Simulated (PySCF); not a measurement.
**C₂H₁₂SeSi₃ (SMILES [SiH3]CC[SiH2][Se][SiH3]): density, localisation and related maps**

Input

```
{"job": {"kind": "uv", "xc": "PBE0", "basis": "def2-SVPD", "nstates": 8, "ntriplets": 3}, "charge": 0, "multiplicity": 1}
Si    -2.266955     1.645137    -0.262376
C     -1.341810    -0.002793    -0.053111
C     -0.541379    -0.391936    -1.294977
Si     0.525419    -1.946611    -1.021779
Se     1.802976    -1.688488     0.871591
Si     2.840085     0.304999     0.495953
H     -3.017908     1.942096     0.956612
H     -1.288125     2.705874    -0.519225
H     -3.176088     1.541500    -1.406309
H     -0.665288     0.067100     0.803108
H     -2.046814    -0.801576     0.184237
H     -1.222626    -0.566618    -2.128739
H      0.102375     0.439966    -1.590842
H     -0.277041    -3.128239    -0.724538
H      1.434655    -2.164799    -2.147951
H      3.783232     0.429586     1.595786
H      1.848249     1.377953     0.506986
H      3.498283     0.243168    -0.805605
```

Run with:

```sh
OMP_NUM_THREADS=1 python probes_run.py task.json out
```

Geometry: GFN2-xTB.

Level of theory: PBE0/def2-SVPD, SCF density, gas phase (PySCF 2.14.0).

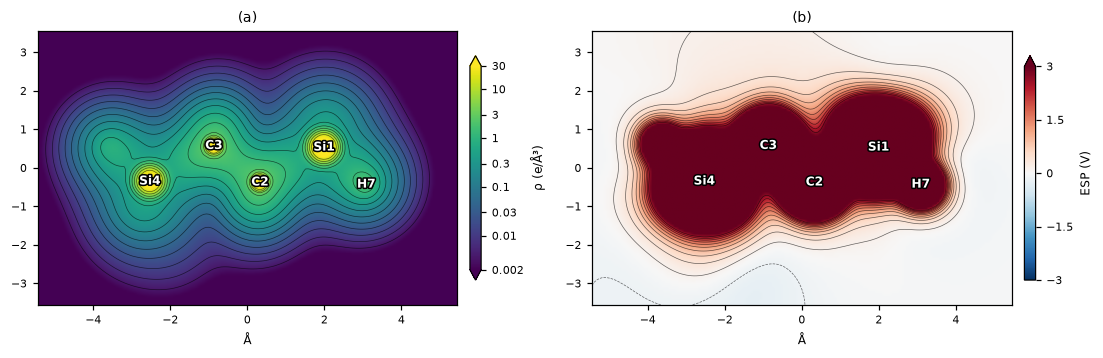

Figure 1. (a) total electron density; (b) molecular electrostatic potential on the plane of atoms Si1, C2 and C3.

**What do the fields say about this system?**

Atoms in the plane: Si, C and H.
C–C (1.53 Å): the density is about 1.6 e/Å³ at the midpoint.
C–Si (1.90 Å): ρ at the midpoint is about 0.92 e/Å³.
Si–H (1.46 Å): the density is about 0.79 e/Å³ at the midpoint.
The potential has no marked negative region in this plane.

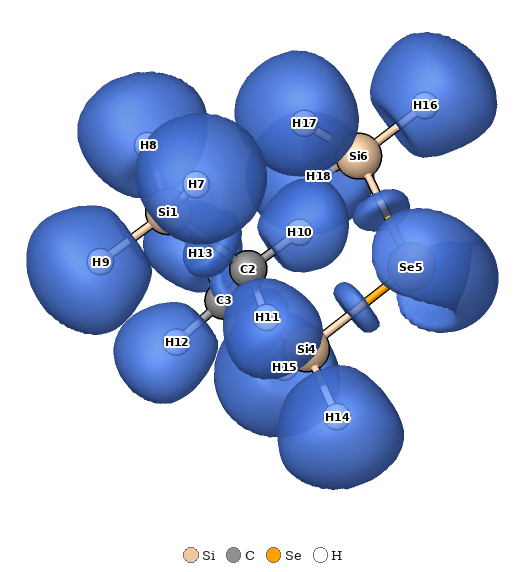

Figure 2. Isosurface of the electron localisation function at 0.8 (blue), seen at an oblique angle. Core shells and regions of very low density are left out.

**Where are the electrons localised?**

The surface consists of one region between bonded C–C atoms (shared pairs), two regions between bonded C–Si atoms (shared pairs), two regions between bonded Se–Si atoms (shared pairs), twelve regions around hydrogen nuclei and one region wrapped around Se (its valence shell). Along the contacts the grid gives the following. C–C (1.53 Å): the ELF peaks at about 0.95 between the atoms; localised, covalent bonding. C–Si (1.90 Å): the ELF peaks at about 0.95 between the atoms (localised, covalent bonding).

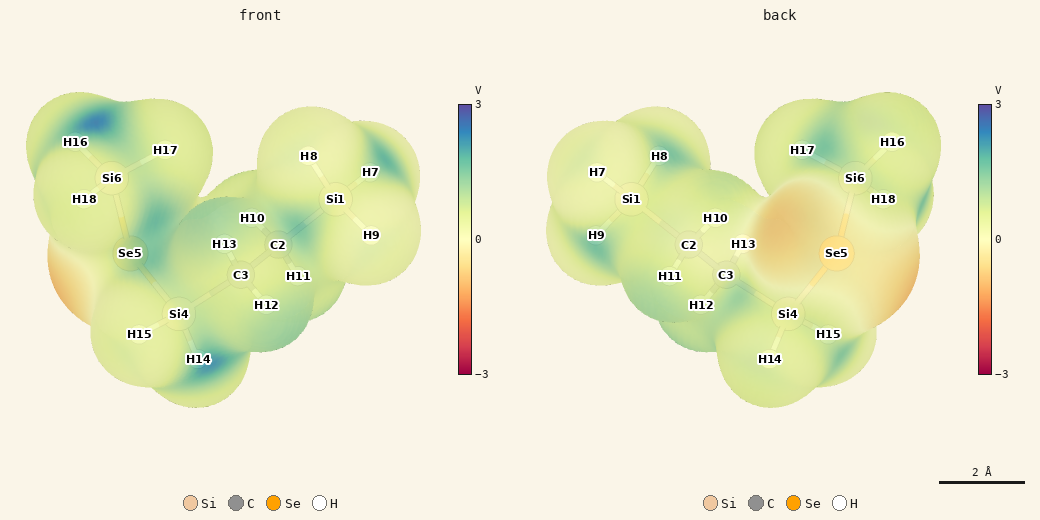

Figure 3. The molecular electrostatic potential painted on the density surface at 0.004 e/bohr³, seen from the front and from behind; the colour scale runs from red (negative) to blue (positive).

**Where is the surface potential most negative and most positive?**

The most negative region (about −0.8 V) lies over Se5, the most positive (about +2.2 V) over Si4 and Si6.

**How polar is the molecule by this calculation?**

Its dipole moment is 1.24 D.

The TDDFT PBE0/def2-SVPD run behind this (18 atoms in its input) took 2.2 min of wall time on one thread of Arm Neoverse N1, with a peak memory of 1.1 GiB. The host was shared with other jobs, which can slow a run.
